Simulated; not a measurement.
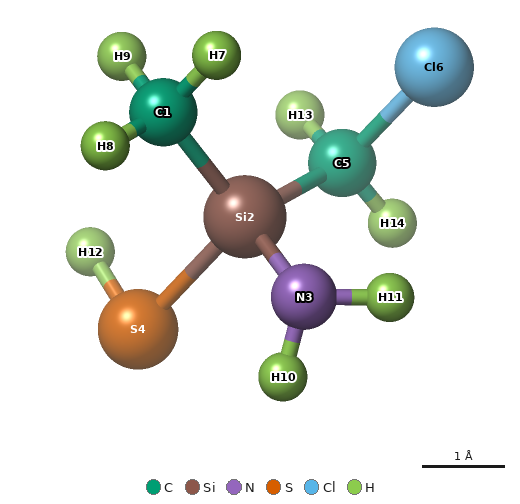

C2H8ClNSSi, before the relaxation. A ball-and-stick model, seen at a tilt.

The run was meant to prepare an end point of a later path (inversion) calculation, from a guessed geometry; whether the relaxed structure still is that end point isn't judged here.

All numbers below come from RKS B3LYP/def2-SVP.

The input:
```yaml
crystal:
  periodic: [false, false, false]
  atoms:
    - { symbol: C, position_ang: [-0.8828, -0.8568, 1.0452] }
    - { symbol: Si, position_ang: [0.206, -0.1435, -0.2636] }
    - { symbol: "N", position_ang: [1.7793, -0.6158, 0.052] }
    - { symbol: S, position_ang: [-0.1656, -1.1397, -2.1048] }
    - { symbol: C, position_ang: [0.0299, 1.6763, -0.5223] }
    - { symbol: Cl, position_ang: [0.345, 2.5462, 1.0296] }
    - { symbol: H, position_ang: [-0.6726, -0.3957, 2.0236] }
    - { symbol: H, position_ang: [-0.8172, -1.8844, 1.1011] }
    - { symbol: H, position_ang: [-1.9696, -0.5481, 0.8499] }
    - { symbol: H, position_ang: [2.19136, -1.13633, -0.72205] }
    - { symbol: H, position_ang: [2.41637, 0.22019, 0.15298] }
    - { symbol: H, position_ang: [-1.4972, -0.7486, -2.185] }
    - { symbol: H, position_ang: [-1.0331, 1.9788, -0.8359] }
    - { symbol: H, position_ang: [0.7056, 2.0844, -1.2287] }
basis:
  gaussian: { orbitals: def2-SVP }
hamiltonian:
  xc: b3lyp
relax:
  f_tol: 0.015
  max_steps: 40
```

Command:
```bash
dft run input.yaml --threads 2 --pin off --max-ram 3072MiB --backend cpu --events-out ev --progress --plain --runs-dir out
```

What does the optimiser find from here?

H12 moves most after the best rigid fit: 0.56 Å. Largest moves by element: H 0.56 Å, N 0.38 Å, S 0.33 Å, Cl 0.31 Å, Si 0.15 Å, C 0.14 Å. Among the contacts that change: C1–H8 1.031 → 1.102 Å, Si2–N3 1.673 → 1.726 Å, Si2–C5 1.847 → 1.900 Å, Si2–S4 2.126 → 2.173 Å. Bond angles that change, for instance: C1–Si2–N3 108.2° → 117.6°, Si2–N3–H10 112.4° → 121.5°, H10–N3–H11 103.5° → 111.8°. Among other motions, groups turn about Si2–S4 by about 30°. The energy falls by 14.9 kcal/mol in 11 accepted moves (13 points after the start). The largest force component goes from 3.8 to 0.012 eV/Å. The line search rejected the trial steps at points 10, 12 of the run, counted from 0. Cost: 85 s on 2 threads of Arm Neoverse V1, on a shared host, peak memory 0.38 GiB.

Final geometry:

```xyz
14

C    -0.9354   -0.8104    0.9242
Si    0.1995   -0.1205   -0.4098
N     1.8937   -0.4070   -0.2442
S    -0.3430   -0.9723   -2.3341
C     0.0154    1.7692   -0.4707
Cl    0.6545    2.5124    1.0689
H    -0.7093   -0.3184    1.8845
H    -0.7931   -1.8957    1.0481
H    -1.9984   -0.6290    0.6929
H     2.2753   -1.3475   -0.2435
H     2.4383    0.2226    0.3390
H    -1.6205   -1.2573   -1.9910
H    -1.0321    2.0880   -0.5715
H     0.5906    2.2028   -1.3009
```

The end point in the same view:

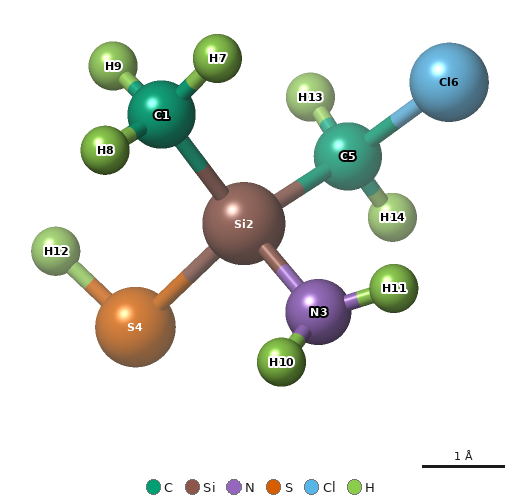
